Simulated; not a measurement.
**C₂H₉AlO₂Si (SMILES C[O][Al]([CH3])[O][SiH3]): density, localisation and related maps**

Input

```
crystal:
  periodic: [false, false, false]
  atoms:
    - {symbol: C, position_ang: [-3.222578, -0.621633, 1.040833]}
    - {symbol: C, position_ang: [0.037396, -2.126267, -1.696705]}
    - {symbol: Al, position_ang: [-1.030307, -0.771332, -0.823297]}
    - {symbol: O, position_ang: [-2.265110, -1.230637, 0.242131]}
    - {symbol: O, position_ang: [-0.771900, 0.889162, -1.089463]}
    - {symbol: Si, position_ang: [-0.553218, 2.497690, -1.332069]}
    - {symbol: H, position_ang: [-4.239046, -0.934347, 0.741098]}
    - {symbol: H, position_ang: [-3.091227, -0.911409, 2.098919]}
    - {symbol: H, position_ang: [-3.187095, 0.483344, 0.991702]}
    - {symbol: H, position_ang: [1.102333, -2.020998, -1.432414]}
    - {symbol: H, position_ang: [-0.286827, -3.139382, -1.415587]}
    - {symbol: H, position_ang: [-0.027885, -2.035646, -2.793224]}
    - {symbol: H, position_ang: [0.176856, 3.106589, -0.177322]}
    - {symbol: H, position_ang: [0.244216, 2.739951, -2.574204]}
    - {symbol: H, position_ang: [-1.870183, 3.192371, -1.477996]}
basis:
  gaussian:
    orbitals: def2-SVPD
hamiltonian:
  xc: {name: PBE0}
output:
  forces: true
  orbitals: {seedname: orbitals}
```

Launched as:

```sh
dft run input.yaml --threads 4 --pin off --max-ram 7830MiB --events-out events.jsonl --progress --plain --runs-dir runs
```

Geometry: PBE0-D3(BJ)/def2-SVP.

All numbers below come from an electronic-structure code, isolated molecule in a Gaussian basis; Kohn-Sham density functional theory, functional PBE0.

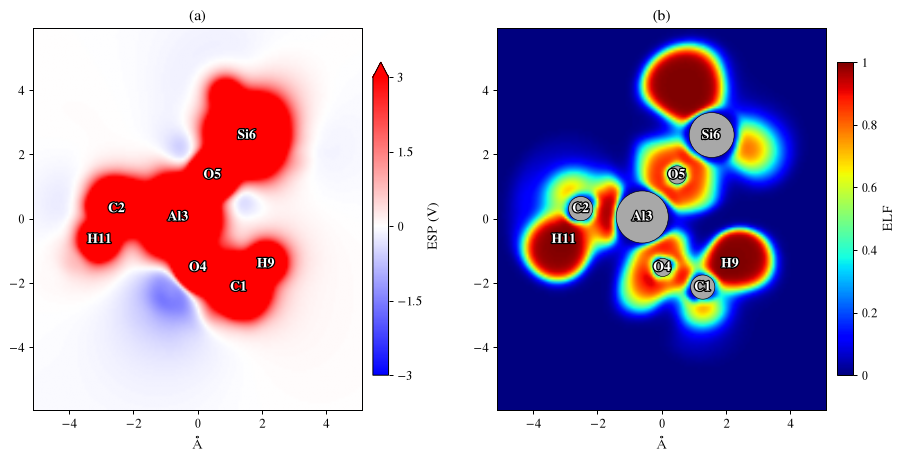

Figure 1. (a) molecular electrostatic potential; (b) ELF on the plane of atoms C1, O4 and Al3. Grey discs cover the atomic cores in the ELF map.

Q: What does the map show?

A: The section cuts through C, Al, O, Si and H sites.
C–O (1.39 Å): the ELF peaks at about 0.90 between the atoms; a polar covalent bond.
Si–O (1.64 Å): the ELF peaks at about 0.85 between the atoms: a shared but strongly polarised pair.
Al–O (1.69 Å): the ELF peaks at about 0.85 in the valence shell of O, 0.6 Å from its nucleus, and is about 0.35 at the midpoint.
C–Al (1.93 Å): the ELF peaks at about 0.95 between the atoms; a shared but strongly polarised pair.
C–H (1.10 Å): the ELF climbs to about 1 towards the hydrogen, as it does in any bond to H; an ordinary covalent bond to hydrogen.
The ELF also peaks beside O4, away from the bonds: lone-pair regions.
In this plane, outside the dense part of the molecule, the potential is most negative (−1.6 V) near O4.

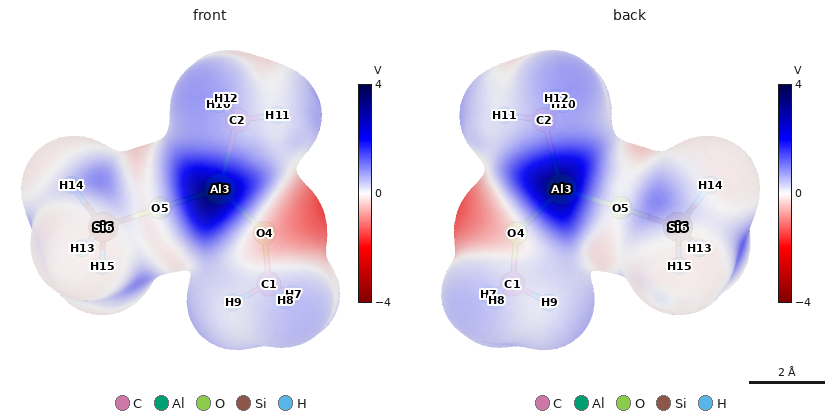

Figure 2. The electrostatic potential painted on the density surface at 0.002 e/bohr³, seen from the front and from behind; red is negative and blue positive.

Q: Which sites attract a positive test charge, and which a negative one?

A: A positive charge is drawn to the negative regions and a negative charge to the positive ones. The most negative region (about −1.3 V) lies over O4, the most positive (about +3.3 V) over Al3. O4 is a likely acceptor of a hydrogen bond.

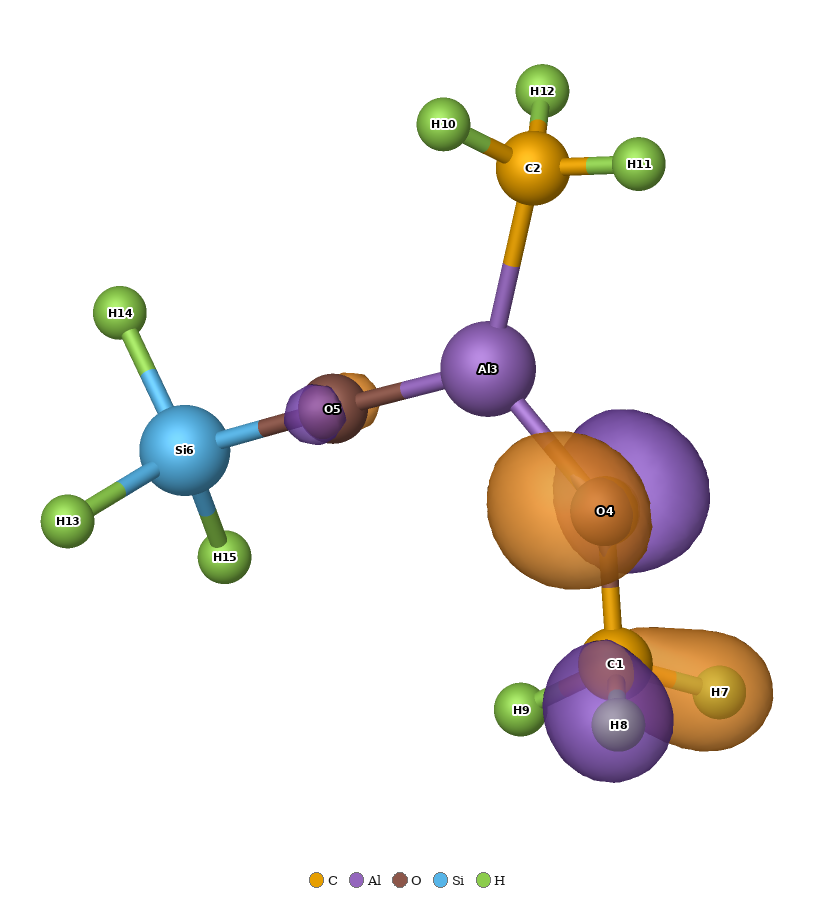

Figure 3. One frontier orbital at ±0.2 Å⁻³ᐟ² (orange and purple are the two phases), seen at a tilt.

Q: Which orbital is it: HOMO or LUMO?

A: The HOMO, at −8.07 eV. By Hirshfeld shares it lies mainly on O4 (about 55 %), C1 (about 15 %), H7 (about 10 %) and H8 (about 10 %).

Run time: the run behind this (15 atoms in its input) took 5.1 s on 4 threads of Arm Neoverse V1. The host was shared with other jobs. The program was a development build.
